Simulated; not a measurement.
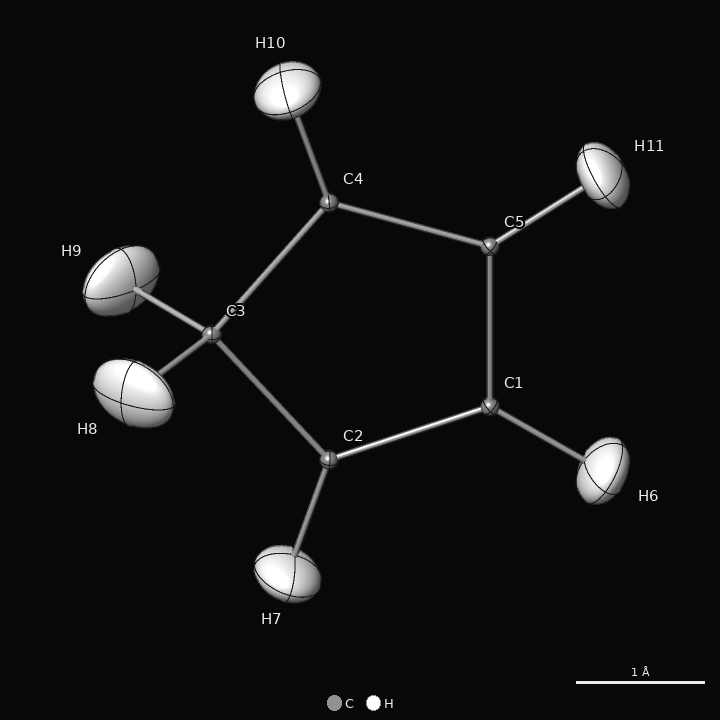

Displacement ellipsoids at the 50 % level, enlarged 1.5 times, from the internal vibrations of the free molecule (harmonic, no overall translation or rotation; no half-axis is drawn under 0.075 Å). Vibrations computed with RKS PBE0-D4/def2-TZVP. Temperature: 200 K.

Which atom moves most?

Answer. H8, H9, with U_eq = 0.0156 Å².

Does H8 move more along its bond or across it?

Answer. Across it: the root-mean-square amplitude is 0.077 Å along the bond and up to 0.160 Å across, since bending and torsion are softer than stretching.

List U_eq and the three principal root-mean-square amplitudes for each kind of atom.

```csv
atom,U_eq (Å²),rms amplitudes (Å)
"C1, C5",0.00098,"0.026, 0.033, 0.035"
"C2, C4",0.0011,"0.026, 0.033, 0.037"
C3,0.00093,"0.028, 0.029, 0.034"
"H6, H11",0.0132,"0.077, 0.117, 0.141"
"H7, H10",0.0134,"0.077, 0.118, 0.143"
"H8, H9",0.0156,"0.077, 0.123, 0.160"
```

A run of the PBE0-D4/def2-TZVP vibrational analysis behind this (11 atoms in its input) needed 4.1 min (wall time) on 2 threads (processor not recorded). The program was a development build.
